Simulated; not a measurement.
# GaCu6Si: random occupations of a lattice, part 2 of 3

Aim: for GaCu6Si, place the elements on a lattice in several ways and compare the relaxed cells.

DFT PBE, scalar-relativistic, plane waves, PAW. The steps go on from the part before.

## Step 4: The final cell at tighter settings

The input, input.yaml:

```yaml
crystal:
  lattice:
    - [5.553244, -0.006622, -0.006171]
    - [-0.006622, 6.002348, -0.056527]
    - [-0.006171, -0.056527, 5.997871]
  atoms:
    - { symbol: Si, position: [0.0063737204, 0.0443998809, 0.9793628772] }
    - { symbol: Si, position: [0.9952953367, 0.5186488842, 0.4537221665] }
    - { symbol: Cu, position: [0.4910406884, 0.0415622235, 0.9668268582] }
    - { symbol: Cu, position: [0.0010110189, 0.4645580919, 0.0337744846] }
    - { symbol: Cu, position: [0.000559476, 0.9580149188, 0.5404531876] }
    - { symbol: Cu, position: [0.2477774398, 0.2176643822, 0.2852966144] }
    - { symbol: Cu, position: [0.5005298123, 0.4656114118, 0.0325830974] }
    - { symbol: Cu, position: [0.5008733418, 0.9718033035, 0.5263489218] }
    - { symbol: Cu, position: [0.7539392972, 0.2129252533, 0.2802760288] }
    - { symbol: Cu, position: [0.242171006, 0.7823286235, 0.2150501382] }
    - { symbol: Cu, position: [0.241219404, 0.2883577386, 0.7109430833] }
    - { symbol: Cu, position: [0.5104748035, 0.5312395622, 0.4565713934] }
    - { symbol: Cu, position: [0.7605268641, 0.7871922808, 0.2096834586] }
    - { symbol: Cu, position: [0.7593896089, 0.2831798677, 0.7161372717] }
    - { symbol: Ga, position: [0.2602602228, 0.7162041735, 0.7770046256] }
    - { symbol: Ga, position: [0.7411113173, 0.7208981765, 0.7818647197] }
basis:
  ecutwfc: 420
kpoints:
  mp_grid: { grid: [6, 6, 6] }
hamiltonian:
  xc: pbe
scf:
  occupations: { method: gaussian, width: 0.1 }
  n_extra_bands: 8
output:
  forces: true
  stress: true
  eigenvalues: true
  populations: true
  dos:
    method: { smearing: { sigma: 0.1, scheme: gaussian } }
    projected: true
    de: 0.02
  write_density: true
  write_potential: true
  elf: true
  volumetric_format: npy
```

Started as:

```bash
dft run input.yaml --threads 4 --pin off --max-ram 9216MiB --backend cpu --events-out ev --progress --plain --runs-dir out
```

Log (excerpt; [...] marks lines left out):

```text
Warning: RAYON_NUM_THREADS=4 ignored (pool sized by the plan → 4); use --threads N
scf.n_extra_bands = 8 over 131 filled bands (N_el = 262.0): the run solves 139 bands
[...]
Pseudopotentials: kind: paw
Pseudopotential: Si, paw, valence charge 4, recommended cutoff 420 eV (normal), Si.paw
Pseudopotential: Cu, paw, valence charge 19, recommended cutoff 420 eV (normal), Cu.paw
Pseudopotential: Ga, paw, valence charge 13, recommended cutoff 420 eV (normal), Ga.paw
[...]
--- Löwdin populations: 16 sites ---
  site symbol       q [e]
     0     Si      4.6573
     1     Si      4.6567
     2     Cu     18.5825
     3     Cu     18.4999
     4     Cu     18.5367
     5     Cu     18.6318
     6     Cu     18.6527
     7     Cu     18.6208
     8     Cu     18.6315
     9     Cu     18.5781
    10     Cu     18.5741
    11     Cu     18.5823
    12     Cu     18.5738
    13     Cu     18.5781
    14     Ga     13.8451
    15     Ga     13.8455
  spilling = 0.007455 (of n_electrons = 262.000000)
```

Run time: 2.8 min. Hardware: 4 threads of Intel Xeon Platinum 8488C (Sapphire Rapids), shared host; peak memory 2.5 GiB.

Per atom:

| atom | Löwdin electrons |
| --- | --- |
| Si1 | 4.66 |
| Si2 | 4.66 |
| Cu3 | 18.58 |
| Cu4 | 18.50 |
| Cu5 | 18.54 |
| Cu6 | 18.63 |
| Cu7 | 18.65 |
| Cu8 | 18.62 |
| Cu9 | 18.63 |
| Cu10 | 18.58 |
| Cu11 | 18.57 |
| Cu12 | 18.58 |
| Cu13 | 18.57 |
| Cu14 | 18.58 |
| Ga15 | 13.85 |
| Ga16 | 13.85 |

The Löwdin counts miss 1.95 of the 262 electrons, which the atomic orbitals do not span, so they are no charges.

From dos.tsv and pdos.tsv, broadened by 0.1 eV: states an atom by window (eV from the Fermi level), up to where the solved bands end:

| from | to | total | Cu 3d | Cu 4s | Si 3p | Ga 4p | Ga 4s |
| --- | --- | --- | --- | --- | --- | --- | --- |
| -8 | -7 | 0.167 | 0.021 | 0.057 | 0.034 | 0.021 | 0.019 |
| -7 | -6 | 0.234 | 0.050 | 0.076 | 0.050 | 0.027 | 0.017 |
| -6 | -5 | 0.456 | 0.218 | 0.098 | 0.075 | 0.041 | 0.011 |
| -5 | -4 | 1.449 | 1.240 | 0.089 | 0.053 | 0.040 | 0.008 |
| -4 | -3 | 2.737 | 2.577 | 0.043 | 0.037 | 0.040 | 0.006 |
| -3 | -2 | 2.785 | 2.672 | 0.031 | 0.026 | 0.025 | 0.005 |
| -2 | -1 | 0.584 | 0.395 | 0.056 | 0.051 | 0.034 | 0.012 |
| -1 | 0 | 0.322 | 0.114 | 0.059 | 0.050 | 0.040 | 0.013 |
| 0 | 1 | 0.288 | 0.058 | 0.065 | 0.046 | 0.037 | 0.014 |
| 1 | 2 | 0.231 | 0.032 | 0.055 | 0.037 | 0.032 | 0.017 |

The projections are the largest ones alone and need not add up to the total; deeper states lie under the table's range.

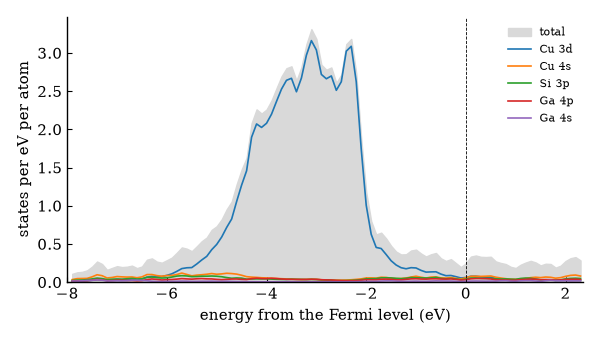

Total and projected density of states; the dashed line is the Fermi level, which lies in the gap where there is one.

The maps below are laid out on this run's own conventional cell (a, b, c = 8.406, 8.565, 5.553 Å).

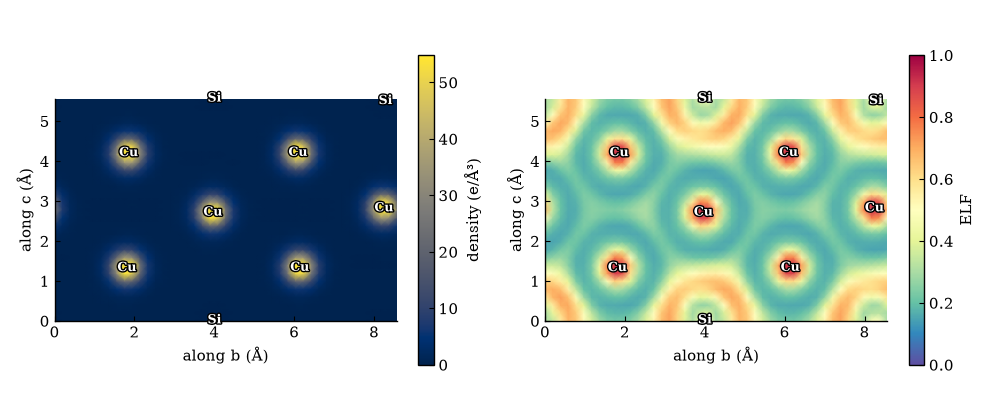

Density (left) and ELF (right) in a lattice plane of the grid's cell (edges 8.57 and 5.55 Å, at 0.000 of the third edge), which holds Si and Cu. Only atoms in the plane are labelled; the density scale stops at 54.83 e/Å³. Both are smooth fields of the valence electrons: close to the nuclei they are not physical.

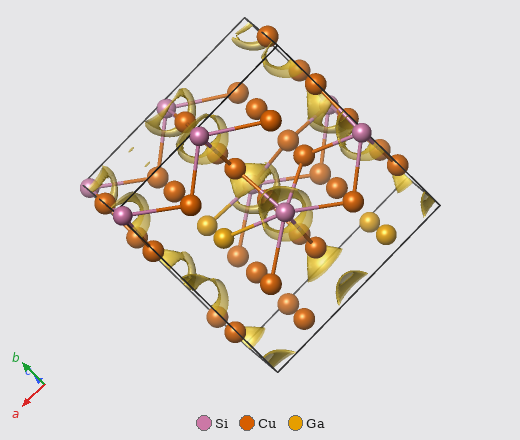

Surface of ELF = 0.66, drawn in one cell.

Outside the cores ELF peaks at 0.72 on the Si–Cu line, 0.9 Å from Si; 0.72 beside Si, off the lines to its neighbours, 0.9 Å from Si; 0.69 in the shell around Si, 0.9 Å from Si.

(Part 2 of 3 ends here.)
